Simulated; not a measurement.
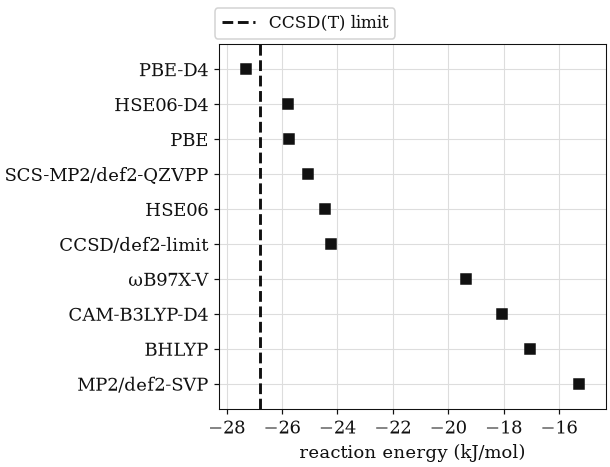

Electronic reaction energy of C₄H₁₀O (CCCOC) + SnHSF ([F][Sn][SH]) [singlet] → CH₃FSSn (C[S][Sn][F]) [singlet] + C₃H₈O (CCCO) (SMILES in brackets) at several levels (functionals in def2-TZVPP unless a basis is named), isolated molecules at PBE0-D4 triple-zeta geometries, minima by their frequencies, no zero-point or thermal terms. The line is frozen-core CCSD(T) at the basis limit (MP2 extrapolated from triple and quadruple zeta, plus CCSD(T) less MP2 in a smaller set). No dispersion term is added to PBE, HSE06 and BHLYP. The distance of SCS-MP2/def2-QZVPP and MP2/def2-SVP to the limit includes basis error. Core potentials past Kr. The limit lies 4.9 kJ/mol from CCSD(T)/def2-TZVPP, so the line itself is uncertain by a part of that.

### Which level comes closest to the line (CCSD(T) limit), and which misses most?

Closest PBE-D4 (−27.3 kJ/mol), against −26.8 kJ/mol; farthest MP2/def2-SVP (−15.3 kJ/mol).

### Give the values.

```
             level  kJ/mol  less CCSD(T) limit
            PBE-D4   −27.3                −0.5
          HSE06-D4   −25.8                 1.0
               PBE   −25.8                 1.0
SCS-MP2/def2-QZVPP   −25.1                 1.7
             HSE06   −24.5                 2.4
   CCSD/def2-limit   −24.2                 2.6
           ωB97X-V   −19.4                 7.4
      CAM-B3LYP-D4   −18.1                 8.7
             BHLYP   −17.1                 9.8
      MP2/def2-SVP   −15.3                11.5
     CCSD(T) limit   −26.8                 0.0
```

Caveats: outer-core shells are correlated without core-valence functions, which makes the correlated values less sure; spin-orbit coupling is left out, and with Sn it can shift these values; one conformer of each flexible molecule.
